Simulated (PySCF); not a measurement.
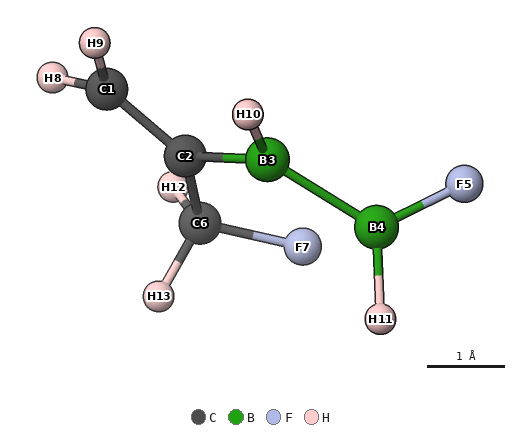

The input geometry (ball-and-stick view, seen at a tilt; atoms are numbered from 1 in the order of the input).

**Core-level calculation, with input and output: C3H6B2F2**

- system: C3H6B2F2
- method: delta-SCF UKS HF, pcX-2 on the ionised atom, pcseg-1 elsewhere, spin-free X2C (PySCF 2.14.0)

The run did not end well. Figures and captions count atoms from 1; the log counts them from 0 in places.

**Input file**
```
{"job": {"kind": "xps", "xc": "HF"}, "charge": 0, "multiplicity": 1}
C     -1.203259     1.530724     0.785571
C     -0.478210     0.429997     0.509826
B      1.041212     0.382515     0.840193
B      1.978612    -0.881017     0.210511
F      2.732391    -0.751275    -0.878985
C     -1.086519    -0.739810    -0.211338
F     -0.110423    -1.416598    -0.920191
H     -2.245053     1.653715     0.461279
H     -0.764603     2.359544     1.347987
H      1.474365     1.256962     1.559396
H      2.061969    -1.953003     0.790411
H     -1.874827    -0.437889    -0.920687
H     -1.523487    -1.453631     0.509006
```

The first line tells a small driver script what to run in PySCF; the rest is the geometry in Å.

Hardware: 1 CPU thread, shared host.

Launched with:
```bash
OMP_NUM_THREADS=1 python <driver script> task.json out
```

**Output**
```
ground state, core basis on atom 0 (C), 159 functions
  cycle   1  E = -365.35264846  |g| = 6.78e-01
  cycle   2  E = -365.46061900  |g| = 3.63e-01
  cycle   3  E = -365.48445052  |g| = 7.83e-02
  cycle   4  E = -365.48650515  |g| = 1.68e-02
  cycle   5  E = -365.48661161  |g| = 4.15e-03
  cycle   6  E = -365.48662307  |g| = 1.53e-03
  cycle   7  E = -365.48662585  |g| = 8.11e-04
  cycle   8  E = -365.48662648  |g| = 2.93e-04
  E(ground) = -365.48662648 Eh
hole in C 1s of atom 0
  cycle   1  E = -354.21124568  |g| = 1.49e+00
  cycle   2  E = -354.52099172  |g| = 8.94e-01
[... 291 cycles left out ...]
  cycle   4  E = -365.53972202  |g| = 5.69e-04
  cycle   5  E = -365.53972220  |g| = 1.73e-04
  E(ground) = -365.53972220 Eh
hole in F 1s of atom 6
  cycle   1  E = -339.21896205  |g| = 2.56e+00
  cycle   2  E = -339.88846514  |g| = 1.17e+00
  cycle   3  E = -340.11465942  |g| = 8.39e-02
  cycle   4  E = -340.11658868  |g| = 1.93e-02
  cycle   5  E = -340.11682342  |g| = 9.24e-03
  cycle   6  E = -340.11688760  |g| = 3.41e-03
  cycle   7  E = -340.11689604  |g| = 1.10e-03
  cycle   8  E = -340.11689708  |g| = 4.34e-04
  E(ion) = -340.11689708 Eh   <S^2> = 0.7615   hole on atom = 1.000   binding energy = 691.790 eV
```

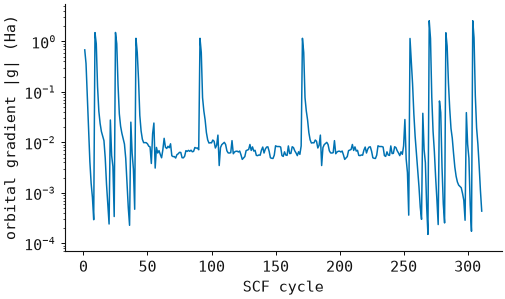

Convergence of the self-consistent field: orbital gradient |g| against the SCF cycle. All cycles printed in the log are drawn one after another.

**What the run reported**

| quantity | value |
| --- | --- |
| outcome | not converged |
| wall time | 82 s |
| peak memory | 0.58 GiB |

**Diagnosis**

The run did not converge. At least one of its steps failed, so the values that rest on that step are not results. The core-hole state is spin-contaminated. Checks after the run noted: B1s on atom 2: valence filled by overlap, may be an excited ion; B1s on atom 2: not converged or hole moved.

Hardware used: one thread of Arm Neoverse V2. The machine was shared with other jobs.
